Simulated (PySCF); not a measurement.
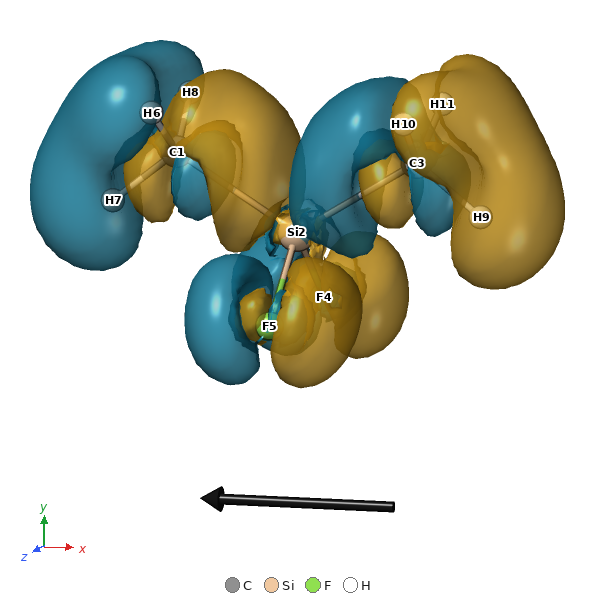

Figure. C2H6F2Si, SMILES `C[Si](C)(F)F`. Change of the electron density in a uniform field of 0.21 V/Å along −x (arrow), surfaces at ±0.001 e/Å³ (yellow: gain, teal: loss).

Computed with PySCF, PBE0/def2-TZVP, geometry: GFN2-xTB. No frequency check shows the geometry to be a minimum. A basis without diffuse functions makes polarisabilities too small.

The field was applied in both directions; the picture shows the one opposite to the script's first.

> What dipole is induced, and what polarisability does it imply?

The induced dipole is 0.54 D (along the field); α along this axis, from the fields in both directions, is 53 bohr³ (7.9 Å³).

The PySCF run behind this (11 atoms in its input) took 69 s (wall time) on one thread of Arm Neoverse V1. The host was shared with other jobs.
